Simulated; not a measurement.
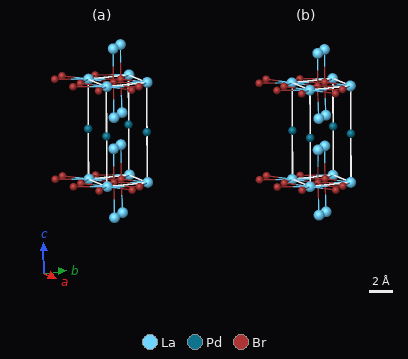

The structure of solid La5PdBr2 (a generated structure, set up in P1) (coarse preliminary run) before (left) and after (right) a relaxation, at one scale.

The picture is a ball-and-stick view of the cell of the calculation, seen slightly off an axis.

Method: DFT PBE, scalar-relativistic, plane waves, PAW. Settings: plane-wave cutoff 420 eV; k-point mesh 6 × 6 × 4; occupations gaussian; smearing width 0.2 eV; no spin polarisation; cell and atoms relaxed; force threshold 0.025 eV/Å; at most 60 steps.

Q: Describe what moved and what it gained.

A: The run was cut off at its time limit before the relaxation converged, so the last structure is only a point on the way. The atom that moves furthest relative to the cell is a La atom (0.13 Å along [1 1 1]). Largest moves by element: La 0.13 Å, Br 0.05 Å, Pd 0.02 Å. Cell: a 5.670 → 5.547 Å (−2.2 %), b 5.437 → 5.422 Å (−0.3 %), c 9.111 → 8.792 Å (−3.5 %), α 90.8° → 90.7°, β 91.0° → 90.9°, γ 120.7° → 120.3°. Volume −5.4 %. Some distances before and after: Br–La 3.200 → 2.946 Å, Br–La 3.145 → 2.984 Å, La–La 3.332 → 3.177 Å, La–La 2.932 → 2.806 Å. Bond angles that change, for instance: Br–La–Br 124.8° → 120.4°, La–Br–La 124.8° → 120.4°, Br–La–Br 63.1° → 60.3°. The space group stays P1 (No. 1). After 1 geometry step the energy has fallen by 16.7 meV per atom. Largest force component: 0.38 eV/Å at the start, 0.27 eV/Å at the end. The pressure goes from −1.51 to 0.72 GPa. Cost: 9.5 min on 1 thread of Arm Neoverse N1, on a shared host, peak memory 0.92 GiB.
